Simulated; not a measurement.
**SiC (CsCl type): from bands to localised orbitals**

Where do the localised orbitals of SiC (CsCl type) sit, how far are they spread, and how do the settings change that? Plan: PBE, anion s p, 6×6×6; PBE, anion s p, 4×4×4; PBE, anion s p, 8×8×8; PBE, anion p, 6×6×6; PBE, all s p, disentangled, 6×6×6; r2SCAN, anion s p, 6×6×6; r2SCAN, all s p, disentangled, 6×6×6 (level, trial orbitals, Wannier mesh).

Program: an electronic-structure code. Level of theory: plane waves, PAW. These are calculated values, not measurements.

2 further runs of the same task are left out: 2 that didn't finish. Runs told in other sessions of the task aren't counted.

**1. The structure to begin with**

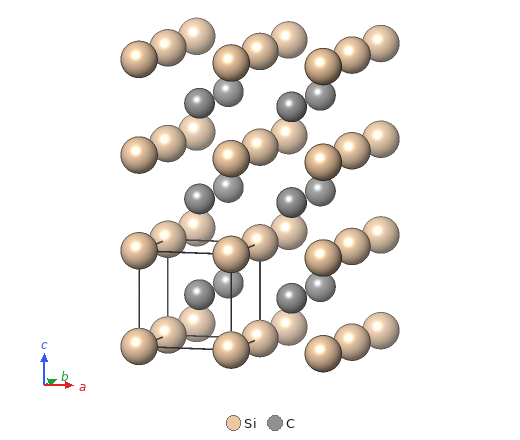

Start, viewed slightly off an axis; silicon light orange, carbon grey. 2×2×3 cells are drawn. Atoms on the faces are drawn again on the opposite ones.

Structure file:

```cif
data_structure
_symmetry_space_group_name_H-M 'Pm-3m'
_symmetry_Int_Tables_number 221
_cell_length_a 2.6201
_cell_length_b 2.6201
_cell_length_c 2.6201
_cell_angle_alpha 90.000
_cell_angle_beta 90.000
_cell_angle_gamma 90.000
_cell_volume 17.99
loop_
_atom_site_label
_atom_site_type_symbol
_atom_site_symmetry_multiplicity
_atom_site_Wyckoff_symbol
_atom_site_fract_x
_atom_site_fract_y
_atom_site_fract_z
_atom_site_occupancy
Si1 Si 1 a 0.00000 0.00000 0.00000 1
C1 C 1 b 0.50000 0.50000 0.50000 1
```

Cell and atoms come from an earlier r2SCAN relaxation.

**2. PBE, anion s p, 6×6×6**

File input.yaml:

```yaml
crystal:
  lattice:
    - [2.620122866, 0.0, 0.0]
    - [0.0, 2.620122866, 0.0]
    - [0.0, 0.0, 2.620122866]
  atoms:
    - { symbol: Si, position: [0.0, 0.0, 0.0] }
    - { symbol: C, position: [0.5, 0.5, 0.5] }
kpoints:
  mp_grid: { grid: [8, 8, 8] }
  band_path:
    path:
      - [[0.0, 0.0, 0.0], [-9.969527475217e-51, 0.5, 1.225088824007e-35], [0.5, 0.5, -4.287810884024e-35], [0.0, 0.0, 0.0], [0.5, 0.5, 0.5], [-9.969527475217e-51, 0.5, 1.225088824007e-35]]
      - [[0.5, 0.5, 0.5], [0.5, 0.5, -4.287810884024e-35]]
    npoints: 10
hamiltonian:
  xc: pbe
scf:
  occupations: { method: fermi_dirac, width: 0.02 }
  n_extra_bands: 6
output:
  forces: false
  stress: false
  eigenvalues: true
  wannier:
    kmesh: [6, 6, 6]
    projections: [{ species: C, l: s, shell: 2 }, { species: C, l: p, shell: 2 }]
    minimise: true
    write_hr: true
    conv_tol: 1.0e-08
    max_iter: 3000
```

Started as:

```console
$ dft run input.yaml --threads 4 --pin off --max-ram 3686MiB --backend cpu --events-out ev --progress --plain --runs-dir out
```

Output (excerpt; [...] marks lines left out):

```text
Warning: RAYON_NUM_THREADS=4 ignored (pool sized by the plan → 4); use --threads N
scf.n_extra_bands = 6 over 4 filled bands (N_el = 8.0): the run solves 10 bands
[...]
Pseudopotentials: kind: paw
Pseudopotential: Si, paw, valence charge 4, recommended cutoff 420 eV (normal), Si.paw
Pseudopotential: C, paw, valence charge 4, recommended cutoff 420 eV (normal), C.paw
Functional definition: PBE
[...]
Crystal: 2 atoms, lattice volume = 17.987 Å³
Basis set: ecut = 420 eV, 365 PW (Γ)
Bands: 10, of which v1, the nominal top of the filled ones, is band 4 counted from 1 (3 counted from 0)
Symmetry: 48 space group operations
Space group: Pm-3m (ITA 221), of the structure as read, at distance tolerance 2.6e-5 Å
k-points: 35 of 512
[...]
SCF iter   1: F=—  HF=-883.035725 eV  |F-HF|=—  |Δ(HF+E_count)|=         —  Δρ=1.45e-2  dr2=4.98e-2  ethr=1.77e-3  ⟨swp⟩=5.4  Hψ=2388  notcnv=0
[...]
SCF iter   6: F=-883.021930 eV  HF=-883.021930 eV  |F-HF|=1.84e-10  |Δ(HF+E_count)|=   4.91e-9  Δρ=1.09e-6  dr2=2.37e-10  ethr=2.68e-10  ⟨swp⟩=4.3  Hψ=1371  notcnv=0
[...]
NSCF: frozen V_eff on 62 k-points
NSCF: frozen V_eff on 23 k-points
the Wannier pass solved 23 of the 216 points of its mesh, and has the states at the others by symmetry: states obtained by the crystal's operations at points that were solved too leave a residual of 2.61e-13 eV (read by the count's bands and the next), within 4.76e-6 eV
NSCF: frozen V_eff on 23 k-points
the Wannier pass solved 23 of the 216 points of its mesh, and has the states at the others by symmetry: states obtained by the crystal's operations at points that were solved too leave a residual of 3.13e-13 eV (read by the count's bands and the next), within 4.76e-6 eV
SCF converged after 6 iterations
Free energy (F): -883.021930 eV
[...]
E sigma→0 (E₀):  -883.021521 eV
Entropy (-TS):   -0.000819 eV (-0.410 meV/atom)
Fermi energy:    13.147911 eV
[...]
--- Band table (eV; the first three rows and the last of 35) ---
  k-point 0: bands = ["-4.6770", "11.9727", "11.9727", "11.9727", "14.9023", "18.0310", "18.0310", "26.1830", "26.1830", "26.1830"]
[...]
Wannier search: line search 1 of at most 3000: gauge-dependent spread (as the search counts it) 1.8853545 Å², largest recent change 2.2e-1 Å² and fall left 8.6e-4 Å² against conv_tol 1.0e-8 Å², 0 stops escaped
```

Wall time 0.78 s (4 threads of Intel Xeon Platinum 8259CL at 2.50GHz (Skylake/Cascade Lake), shared host); peak memory 0.33 GiB.

wannier.win, as written (k points left out):

```
! dft wannier90 interface
! projections by site (counted from 0) and shell: 1 2S, 1 2P
! states of the run's bands (counted from 1): combinations of 1-5
! their least projectability: 0.7678
num_bands = 4
num_wann  = 4
num_iter  = 2000
conv_tol = 1e-8
conv_window = 5
guiding_centres = true
write_hr = true

begin unit_cell_cart
Ang
  2.620122866  0.0  0.0
  0.0  2.620122866  0.0
  0.0  0.0  2.620122866
end unit_cell_cart

begin atoms_frac
Si  0.0  0.0  0.0
C  0.5  0.5  0.5
end atoms_frac

mp_grid = 6 6 6
```

wannier.win names the bands that the functions span: combinations of 1-5 (counted from 1; 4 are filled by count, though the bands overlap). Combinations are drawn from entangled bands, so such a model needn't follow any one band.

The head of wannier.spreads.toml:

```toml
omega_i_ang2 = 4.822870927333199
omega_d_ang2 = 0.0018634912674895246
omega_od_ang2 = 1.1295432292501408
omega_total_ang2 = 5.954277647850829
least_projectability = 0.7677836415845242
b_vectors_match_mmn = true
n_iter = 40
converged = true
rejected_fitted_steps = 0
```

The functions (centres in Å, on-site energies from the highest level of the last filled band):

```csv
n,x,y,z,spread (Å²),on-site (eV),nearest atoms,distance (Å)
1,1.017,1.017,1.017,1.442,-7.933,C2,0.51
2,1.226,1.226,1.776,1.504,-7.500,C2,0.48
3,1.776,1.226,1.226,1.504,-7.500,C2,0.48
4,1.226,1.776,1.226,1.504,-7.500,C2,0.48
```

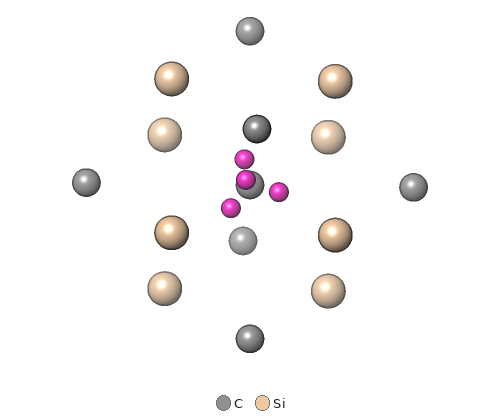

The centres of one cell as small magenta balls, with the atoms within 3.1 Å of them; no cell is drawn.

The largest hoppings ⟨m, 0|H|n, R⟩, one of each Hermitian pair (signs follow the phases of the functions):

```csv
m,n,R,distance (Å),t (eV)
4,1,0 1 0,1.88,-2.129
3,1,1 0 0,1.88,-2.129
2,1,0 0 1,1.88,-2.129
1,4,0 0 0,0.81,-1.888
1,3,0 0 0,0.81,-1.888
1,2,0 0 0,0.81,-1.888
3,4,0 0 0,0.78,-1.696
2,4,0 0 0,0.78,-1.696
```

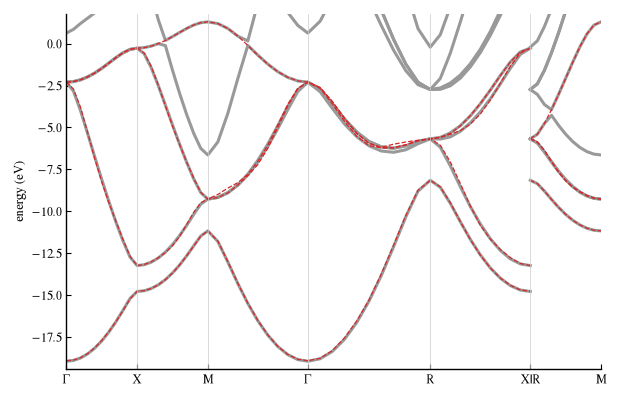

Computed bands near the Fermi level, where this level leaves no gap (grey) and the bands interpolated from the model (red, dashed), from the highest level of the last filled band. Only the window of the computed bands is shown.

Along the path each interpolated band stays within 0.09, 0.24, 0.27, 0.24 eV of the nearest computed level, from the lowest band up.

**3. PBE, anion s p, 4×4×4**

Edit input.yaml of step 2 so:

```diff
@@ -25,3 +25,3 @@
   wannier:
-    kmesh: [6, 6, 6]
+    kmesh: [4, 4, 4]
     projections: [{ species: C, l: s, shell: 2 }, { species: C, l: p, shell: 2 }]
@@ -31 +31,5 @@
     max_iter: 3000
+  write_density: true
+  write_potential: true
+  elf: true
+  volumetric_format: npy
```

Started as:

```console
$ dft run input.yaml --threads 4 --pin off --max-ram 3686MiB --backend cpu --events-out ev --progress --plain --runs-dir out
```

Output (excerpt; [...] marks lines left out):

```text
Warning: RAYON_NUM_THREADS=4 ignored (pool sized by the plan → 4); use --threads N
scf.n_extra_bands = 6 over 4 filled bands (N_el = 8.0): the run solves 10 bands
[...]
[... 4 set-up lines as earlier in the session ...]
[...]
Crystal: 2 atoms, lattice volume = 17.987 Å³
Basis set: ecut = 420 eV, 365 PW (Γ)
Bands: 10, of which v1, the nominal top of the filled ones, is band 4 counted from 1 (3 counted from 0)
[... 2 set-up lines as earlier in the session ...]
k-points: 35 of 512
[...]
SCF iter   1: F=—  HF=-883.035725 eV  |F-HF|=—  |Δ(HF+E_count)|=         —  Δρ=1.45e-2  dr2=4.98e-2  ethr=1.77e-3  ⟨swp⟩=5.4  Hψ=2388  notcnv=0
[...]
NSCF: frozen V_eff on 13 k-points
the Wannier pass solved 13 of the 64 points of its mesh, and has the states at the others by symmetry: states obtained by the crystal's operations at points that were solved too leave a residual of 2.07e-13 eV (read by the count's bands and the next), within 4.17e-6 eV
SCF converged after 6 iterations
Free energy (F): -883.021930 eV
[...]
E sigma→0 (E₀):  -883.021521 eV
Entropy (-TS):   -0.000819 eV (-0.410 meV/atom)
Fermi energy:    13.147911 eV
[...]
--- Band table (eV; the first three rows and the last of 35) ---
  k-point 0: bands = ["-4.6770", "11.9727", "11.9727", "11.9727", "14.9023", "18.0310", "18.0310", "26.1830", "26.1830", "26.1830"]
[...]
Wannier search: line search 1 of at most 3000: gauge-dependent spread (as the search counts it) 1.7347694 Å², largest recent change 1.3e-1 Å² and fall left 5.7e-5 Å² against conv_tol 1.0e-8 Å², 0 stops escaped
```

It took 0.61 s on 4 threads of Intel Xeon Platinum 8259CL at 2.50GHz (Skylake/Cascade Lake), shared host; peak memory 0.32 GiB.

wannier.win names the bands that the functions span: combinations of 1-5 (counted from 1; 4 are filled by count, though the bands overlap). Combinations are drawn from entangled bands, so such a model needn't follow any one band.

The head of wannier.spreads.toml:

```toml
omega_i_ang2 = 3.9497544576467334
omega_d_ang2 = 0.0017384696552789657
omega_od_ang2 = 1.039516634789075
omega_total_ang2 = 4.9910095620910875
least_projectability = 0.8009086623189067
b_vectors_match_mmn = true
n_iter = 36
converged = true
rejected_fitted_steps = 0
```

The functions (centres in Å, on-site energies from the highest level of the last filled band):

```csv
n,x,y,z,spread (Å²),on-site (eV),nearest atoms,distance (Å)
1,1.011,1.011,1.011,1.213,-7.897,C2,0.52
2,1.226,1.226,1.786,1.259,-7.435,C2,0.49
3,1.786,1.226,1.226,1.259,-7.435,C2,0.49
4,1.226,1.786,1.226,1.259,-7.435,C2,0.49
```

Along the path each interpolated band stays within 0.37, 0.51, 0.43, 0.40 eV of the nearest computed level, from the lowest band up.

**4. PBE, anion s p, 8×8×8**

Edit input.yaml of step 3 so:

```diff
@@ -25,3 +25,3 @@
   wannier:
-    kmesh: [4, 4, 4]
+    kmesh: [8, 8, 8]
     projections: [{ species: C, l: s, shell: 2 }, { species: C, l: p, shell: 2 }]
```

Started as:

```console
$ dft run input.yaml --threads 4 --pin off --max-ram 3686MiB --backend cpu --events-out ev --progress --plain --runs-dir out
```

Output (excerpt; [...] marks lines left out):

```text
Warning: RAYON_NUM_THREADS=4 ignored (pool sized by the plan → 4); use --threads N
scf.n_extra_bands = 6 over 4 filled bands (N_el = 8.0): the run solves 10 bands
[...]
[... 4 set-up lines as earlier in the session ...]
[...]
Crystal: 2 atoms, lattice volume = 17.987 Å³
Basis set: ecut = 420 eV, 365 PW (Γ)
Bands: 10, of which v1, the nominal top of the filled ones, is band 4 counted from 1 (3 counted from 0)
[... 2 set-up lines as earlier in the session ...]
k-points: 35 of 512
[...]
SCF iter   1: F=—  HF=-883.035725 eV  |F-HF|=—  |Δ(HF+E_count)|=         —  Δρ=1.45e-2  dr2=4.98e-2  ethr=1.77e-3  ⟨swp⟩=5.4  Hψ=2388  notcnv=0
[...]
NSCF: frozen V_eff on 38 k-points
the Wannier pass solved 38 of the 512 points of its mesh, and has the states at the others by symmetry: states obtained by the crystal's operations at points that were solved too leave a residual of 3.10e-13 eV (read by the count's bands and the next), within 5.56e-6 eV
SCF converged after 6 iterations
Free energy (F): -883.021930 eV
[...]
E sigma→0 (E₀):  -883.021521 eV
Entropy (-TS):   -0.000819 eV (-0.410 meV/atom)
Fermi energy:    13.147911 eV
[...]
--- Band table (eV; the first three rows and the last of 35) ---
  k-point 0: bands = ["-4.6770", "11.9727", "11.9727", "11.9727", "14.9023", "18.0310", "18.0310", "26.1830", "26.1830", "26.1830"]
[...]
Wannier search: line search 1 of at most 3000: gauge-dependent spread (as the search counts it) 1.9490232 Å², largest recent change 2.9e-1 Å² and fall left 7.9e-4 Å² against conv_tol 1.0e-8 Å², 0 stops escaped
```

It took 1.2 s on 4 threads of Intel Xeon Platinum 8259CL at 2.50GHz (Skylake/Cascade Lake), shared host; peak memory 0.34 GiB.

wannier.win names the bands that the functions span: combinations of 1-5 (counted from 1; 4 are filled by count, though the bands overlap). Combinations are drawn from entangled bands, so such a model needn't follow any one band.

The head of wannier.spreads.toml:

```toml
omega_i_ang2 = 5.34930956017314
omega_d_ang2 = 0.0019087253187765815
omega_od_ang2 = 1.1556581539696607
omega_total_ang2 = 6.506876439461577
least_projectability = 0.7342526451080054
b_vectors_match_mmn = true
n_iter = 53
converged = true
rejected_fitted_steps = 1
```

The functions (centres in Å, on-site energies from the highest level of the last filled band):

```csv
n,x,y,z,spread (Å²),on-site (eV),nearest atoms,distance (Å)
1,1.396,1.396,0.848,1.642,-7.528,C2,0.48
2,1.599,1.599,1.599,1.580,-7.895,C2,0.50
3,0.848,1.396,1.396,1.642,-7.528,C2,0.48
4,1.396,0.848,1.396,1.642,-7.528,C2,0.48
```

Along the path each interpolated band stays within 0.11, 0.13, 0.10, 0.12 eV of the nearest computed level, from the lowest band up.

**5. PBE, anion p, 6×6×6**

Edit input.yaml of step 4 so:

```diff
@@ -25,4 +25,4 @@
   wannier:
-    kmesh: [8, 8, 8]
-    projections: [{ species: C, l: s, shell: 2 }, { species: C, l: p, shell: 2 }]
+    kmesh: [6, 6, 6]
+    projections: [{ species: C, l: p, shell: 2 }]
     minimise: true
```

Started as:

```console
$ dft run input.yaml --threads 4 --pin off --max-ram 3686MiB --backend cpu --events-out ev --progress --plain --runs-dir out
```

Output (excerpt; [...] marks lines left out):

```text
Warning: RAYON_NUM_THREADS=4 ignored (pool sized by the plan → 4); use --threads N
scf.n_extra_bands = 6 over 4 filled bands (N_el = 8.0): the run solves 10 bands
[...]
[... 4 set-up lines as earlier in the session ...]
[...]
Crystal: 2 atoms, lattice volume = 17.987 Å³
Basis set: ecut = 420 eV, 365 PW (Γ)
Bands: 10, of which v1, the nominal top of the filled ones, is band 4 counted from 1 (3 counted from 0)
[... 2 set-up lines as earlier in the session ...]
k-points: 35 of 512
[...]
SCF iter   1: F=—  HF=-883.035725 eV  |F-HF|=—  |Δ(HF+E_count)|=         —  Δρ=1.45e-2  dr2=4.98e-2  ethr=1.77e-3  ⟨swp⟩=5.4  Hψ=2388  notcnv=0
[...]
NSCF: frozen V_eff on 23 k-points
the Wannier pass solved 23 of the 216 points of its mesh, and has the states at the others by symmetry: states obtained by the crystal's operations at points that were solved too leave a residual of 2.61e-13 eV (read by the count's bands and the next), within 4.76e-6 eV
SCF converged after 6 iterations
Free energy (F): -883.021930 eV
[...]
E sigma→0 (E₀):  -883.021521 eV
Entropy (-TS):   -0.000819 eV (-0.410 meV/atom)
Fermi energy:    13.147911 eV
[...]
--- Band table (eV; the first three rows and the last of 35) ---
  k-point 0: bands = ["-4.6770", "11.9727", "11.9727", "11.9727", "14.9023", "18.0310", "18.0310", "26.1830", "26.1830", "26.1830"]
[...]
Wannier search: line search 1 of at most 3000: gauge-dependent spread (as the search counts it) 0.6849383 Å², largest recent change 1.8e-3 Å² and fall left 1.9e-6 Å² against conv_tol 1.0e-8 Å², 0 stops escaped
```

Wall time 0.64 s (4 threads of Intel Xeon Platinum 8259CL at 2.50GHz (Skylake/Cascade Lake), shared host); peak memory 0.33 GiB.

wannier.win names the bands that the functions span: combinations of 1-5 (counted from 1; 4 are filled by count, though the bands overlap). Combinations are drawn from entangled bands, so such a model needn't follow any one band.

The head of wannier.spreads.toml:

```toml
omega_i_ang2 = 6.880660690065856
omega_d_ang2 = 0.000000000000000000000000004201714509547174
omega_od_ang2 = 0.6849354510982636
omega_total_ang2 = 7.56559614116412
least_projectability = 0.7574595665501794
b_vectors_match_mmn = true
n_iter = 7
converged = true
rejected_fitted_steps = 0
```

The functions (centres in Å, on-site energies from the highest level of the last filled band):

```csv
n,x,y,z,spread (Å²),on-site (eV),nearest atoms,distance (Å)
1,1.310,1.310,1.310,2.522,-6.625,C2,0.00
2,1.310,1.310,1.310,2.522,-6.625,C2,0.00
3,1.310,1.310,1.310,2.522,-6.625,C2,0.00
```

The largest hoppings ⟨m, 0|H|n, R⟩, one of each Hermitian pair (signs follow the phases of the functions):

```csv
m,n,R,distance (Å),t (eV)
1,1,0 0 1,2.62,2.231
2,2,1 0 0,2.62,2.231
3,3,0 1 0,2.62,2.231
1,1,1 0 0,2.62,-1.010
3,3,0 0 1,2.62,-1.010
3,3,1 0 0,2.62,-1.010
1,1,0 1 0,2.62,-1.010
2,2,0 1 0,2.62,-1.010
```

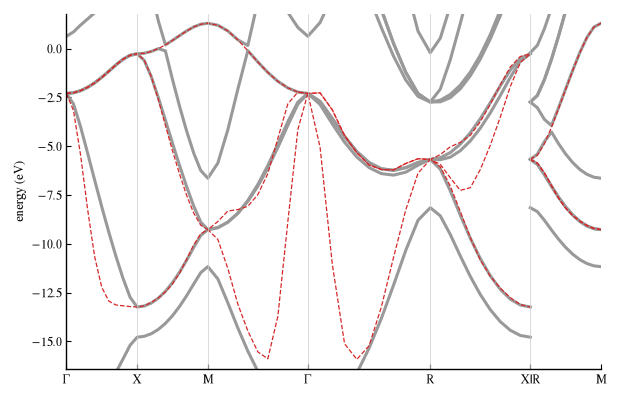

Computed bands near the Fermi level, where this level leaves no gap (grey) and the bands interpolated from the model (red, dashed), from the highest level of the last filled band. Only the window of the computed bands is shown.

Along the path each interpolated band stays within 7.20, 2.40, 0.44 eV of the nearest computed level, from the lowest band up.

Misses of an eV or more mean that the model does not follow those bands.

[end of part 1 of 2]
